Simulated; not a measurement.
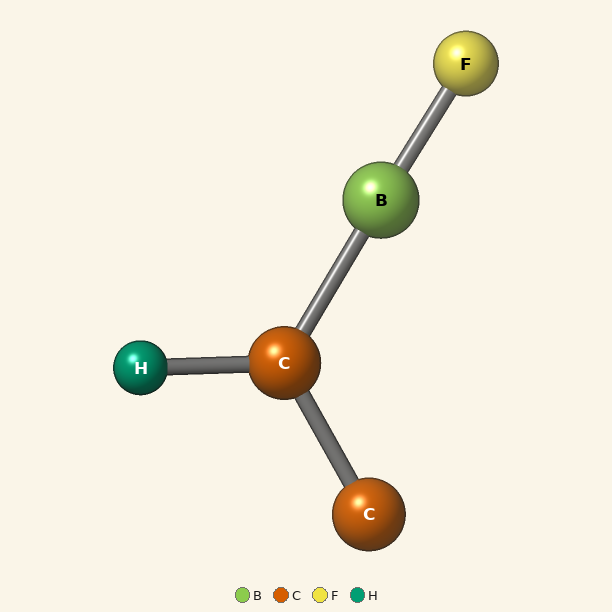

All atoms lie in one plane, which faces the viewer. State: charge +1, singlet. The geometry was computed by an optimisation with PBE0-D4/def2-TZVP. No frequency run is at hand to confirm it as a minimum.

Question: List the symmetry elements and name the point group.

Answer: It has 1 mirror plane, so the point group is Cs. The group has 2 operations. The geometry is achiral, and symmetry allows a dipole moment.

The PBE0-D4/def2-TZVP run behind this (5 atoms in its input) needed 7 s (wall time) on 2 threads of Intel Xeon 6975P-C. The host was shared with other jobs. The program was a development build.
